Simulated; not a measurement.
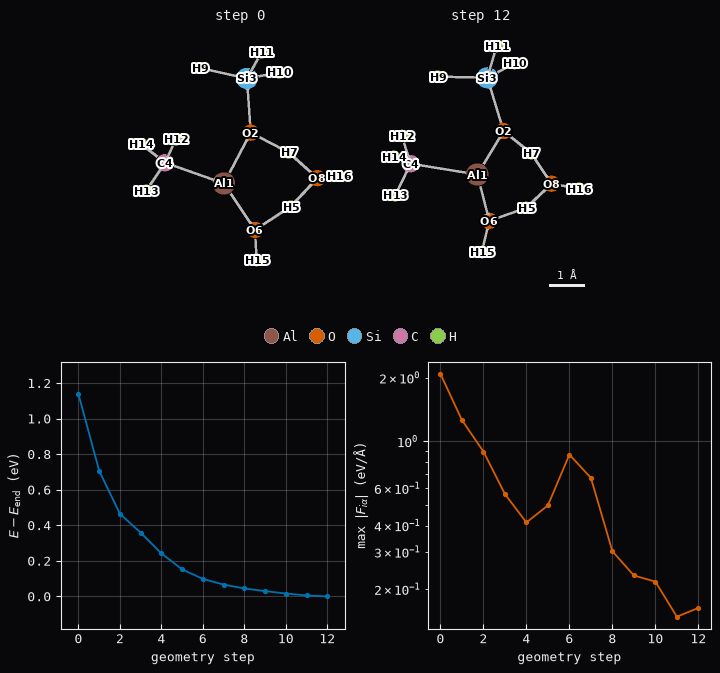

First and last geometry of a saddle-point search of CH$_{10}$AlO$_{3}$Si (multiplicity 2), with the history of the run. Style: ball-and-stick. Shown at a tilt.

These are results of UKS PBE0-D4/def2-SVP, not measurements.

Input
```yaml
crystal:
  periodic: [false, false, false]
  atoms:
    - {symbol: Al, position_ang: [-0.436600, 0.890300, 0.610500]}
    - {symbol: O, position_ang: [0.305100, -0.520800, -0.363300]}
    - {symbol: Si, position_ang: [0.334900, -1.380900, -1.755300]}
    - {symbol: C, position_ang: [-1.711800, 1.930200, -0.612000]}
    - {symbol: H, position_ang: [0.968100, -0.444600, 2.029900]}
    - {symbol: O, position_ang: [-0.021900, 0.365600, 2.314900]}
    - {symbol: H, position_ang: [1.144600, -0.971300, 0.549900]}
    - {symbol: O, position_ang: [1.755200, -1.135000, 1.514000]}
    - {symbol: H, position_ang: [-1.025800, -1.549600, -2.250200]}
    - {symbol: H, position_ang: [0.949100, -2.662900, -1.393800]}
    - {symbol: H, position_ang: [1.183600, -0.641400, -2.690000]}
    - {symbol: H, position_ang: [-1.090400, 2.379200, -1.391900]}
    - {symbol: H, position_ang: [-2.231700, 2.747300, -0.105100]}
    - {symbol: H, position_ang: [-2.470000, 1.324000, -1.114300]}
    - {symbol: H, position_ang: [-0.215600, 0.290400, 3.253800]}
    - {symbol: H, position_ang: [2.563300, -0.620400, 1.402900]}
basis:
  gaussian: {orbitals: def2-SVP}
magnetization: {spin_polarized: true, initial_magnetization: 1}
hamiltonian: {xc: pbe0, dispersion: d4}
saddle:
  max_steps: 30
```

Run as
```bash
dft run in.yaml --threads 4 --pin off --events-out ev --progress --plain --max-ram 66560MiB --backend cpu
```

**Did the run converge, and what did it change?**

The run was cut off at its time limit before the relaxation converged, so the last structure is only a point on the way. The input was poor on purpose: no mode guess. H15 moves most after the best rigid fit: 0.89 Å. By element the largest moves are H 0.89 Å, Al 0.70 Å, O 0.42 Å, C 0.26 Å, Si 0.19 Å. Among the contacts that change: O2–H7 1.320 → 1.243 Å, H5–O8 1.167 → 1.091 Å, Al1–C4 2.050 → 1.987 Å, H5–O6 1.311 → 1.358 Å. Bond angles that change, for instance: C4–Al1–O6 147.3° → 112.0°, Al1–O6–H15 152.3° → 121.8°, Al1–O2–Si3 148.0° → 131.1°. The energy falls by 1.138 eV in 12 geometry steps. Largest force component: 2.1 eV/Å at the start, 0.16 eV/Å at the end. The run took of the order of 9 core-minutes on a shared host.

Hardware: 4 threads of AMD EPYC 7R13. The machine was shared with other jobs. The program was a development build.
